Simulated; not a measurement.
# Calculations on CH$_{6}$BrFSi

## 1. Relaxation

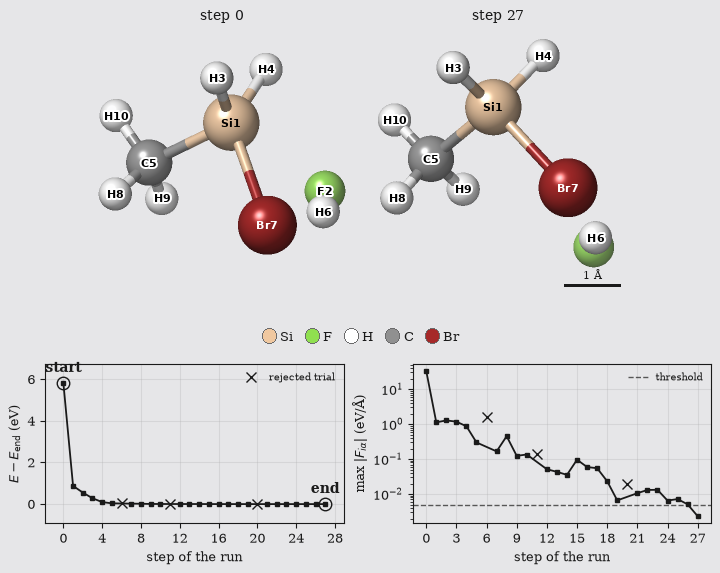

First and last geometry of a relaxation of CH₆BrFSi (started from a transition state, displaced along its imaginary mode), with the history of the run. Style: ball-and-stick. Shown at a tilt.

Method: RKS PBE0-D4/def2-TZVP. (force threshold 0.005 eV/Å; at most 200 steps)

What do the curves and the structures tell?

It converged. F2 moves most after the best rigid fit: 1.22 Å. Largest moves by element: F 1.22 Å, Br 0.81 Å, H 0.76 Å, Si 0.47 Å, C 0.13 Å. Near-neighbour distances that change, for instance: Si1–F2 2.327 → 3.680 Å, F2–Br7 2.642 → 3.252 Å, F2–H6 0.652 → 0.931 Å, H6–Br7 2.090 → 2.357 Å. Bond angles that change, for instance: H4–Si1–Br7 138.4° → 105.9°, H3–Si1–Br7 91.5° → 105.2°, C5–Si1–Br7 100.5° → 109.2°. The energy falls by 5.821 eV in 24 accepted moves (27 points after the start). The largest force component goes from 33 to 0.0023 eV/Å. The line search rejected the trial steps at points 6, 11, 20 of the run, counted from 0.

## 2. Relaxation

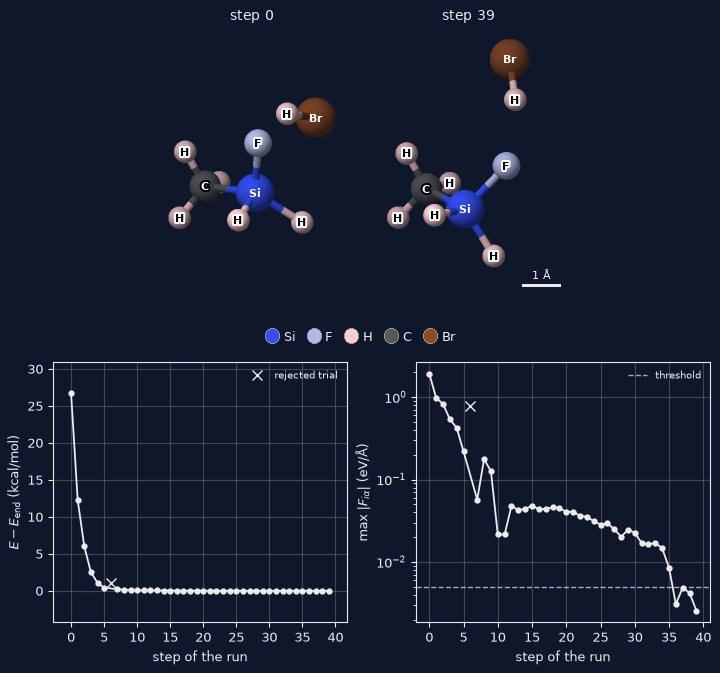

First and last geometry of a relaxation of CH$_{6}$BrFSi (started from a transition state, displaced along its imaginary mode), with the history of the run. Style: ball-and-stick. Shown from a free direction.

These are results of RKS PBE0-D4/def2-TZVP, not measurements. Settings: force threshold 0.005 eV/Å; at most 200 steps.

What do the curves and the structures tell?

Answer. It converged. After 38 accepted moves (39 points after the start) the energy has fallen by 26.7 kcal/mol. Largest force component: 1.9 eV/Å at the start, 0.0026 eV/Å at the end. The line search rejected the trial step at point 6 of the run, counted from 0. The largest move after the best rigid fit is that of the Br atom, 1.66 Å. By element the largest moves are Br 1.66 Å, H 1.17 Å, F 1.12 Å, Si 0.52 Å, C 0.17 Å. Among the contacts that change: Br–Si 2.894 → 4.455 Å, Br–H 1.617 → 1.427 Å, H–Si 1.536 → 1.483 Å, F–Si 1.632 → 1.617 Å. Among the angles between lasting bonds that change: F–Si–H 85.9° → 106.5°, F–Si–H 122.7° → 106.5°, H–Si–H 102.9° → 110.2°.

```
step  E − E(0), kcal/mol  largest force component, eV/Å      note
   0                0.00                         1.9321          
   1              -14.41                         0.9775          
   2              -20.69                         0.8290          
   3              -24.19                         0.5399          
   4              -25.61                         0.4244          
   5              -26.25                         0.2195          
   6              -25.64                         0.7736  rejected
   7              -26.48                         0.0572          
   8              -26.55                         0.1769          
   9              -26.60                         0.1263          
  10              -26.63                         0.0215          
  12              -26.65                         0.0479          
  13              -26.65                         0.0426          
  15              -26.67                         0.0482          
  16              -26.67                         0.0436          
  18              -26.68                         0.0459          
  19              -26.68                         0.0447          
  21              -26.69                         0.0405          
  22              -26.69                         0.0363          
  24              -26.69                         0.0314          
  25              -26.70                         0.0284          
  27              -26.70                         0.0251          
  28              -26.70                         0.0202          
  30              -26.70                         0.0227          
  31              -26.70                         0.0169          
  33              -26.70                         0.0171          
  34              -26.70                         0.0146          
  36              -26.70                         0.0031          
  37              -26.70                         0.0049          
  39              -26.70                         0.0026
```

## 3. Reaction

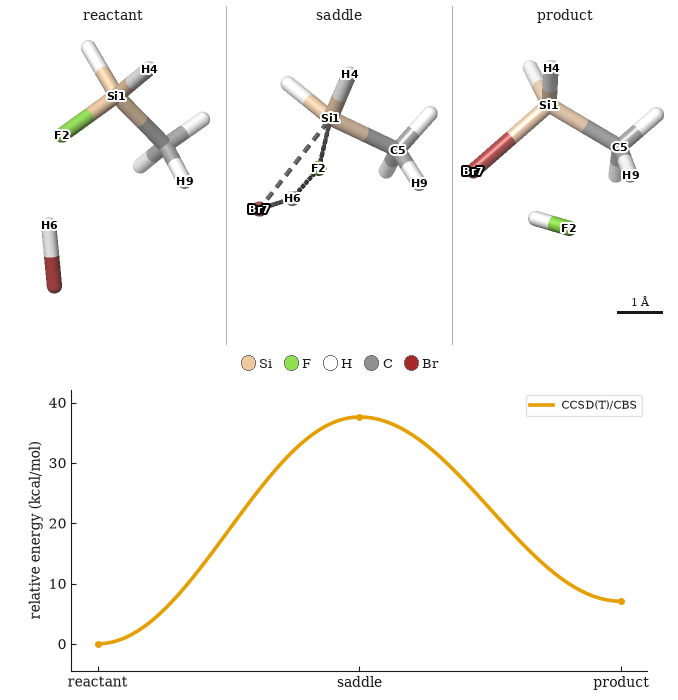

A reaction step of CH6BrFSi, with its energy diagram. Style: stick. Shown at a tilt. Dashed sticks mark bonds that form or break.

Stationary points at PBE0-D4/def2-TZVP, single-point energies with CCSD(T)/CBS (def2-TZVPP where no basis is named). The energies are electronic, without zero-point or thermal terms, and both ends are the minima reached downhill from the saddle, with any fragments still in contact. CCSD(T)/CBS stands for a frozen-core estimate: MP2 correlation extrapolated from def2-TZVPP and def2-QZVPP, CCSD(T) minus MP2 from the smaller set.

### Describe the step and its energetics.

Counted by bonded pieces, the reactant holds CH₅FSi + HBr and the product holds CH₅BrSi + HF. From the reactant over the saddle to the product, bonds form: Br–Si (4.45 → 2.63 → 2.25 Å), F–H (2.04 → 1.03 → 0.93 Å). Bonds break: F–Si (1.62 → 1.98 → 3.68 Å), Br–H (1.43 → 1.85 → 2.36 Å). The saddle has one imaginary mode, 324i cm⁻¹. With CCSD(T)/CBS the barrier is 37.6 kcal/mol from the reactant and 30.6 kcal/mol from the product, and the product lies 7.1 kcal/mol above the reactant.

Wall times with 10 atoms in the input, where recorded: PBE0-D4/def2-TZVP (2 runs), 51 to 68 s each; PBE0-D4/def2-TZVP vibrational analysis (3 runs), 73 to 79 s each. They ran on 8 threads of Arm Neoverse V1. Launch command: `dft run in.yaml --threads 8 --pin off --events-out ev --progress --plain --max-ram 19148MiB`. This isn't a like-for-like benchmark. The hosts were shared, so the times are rough. The program was a development build.
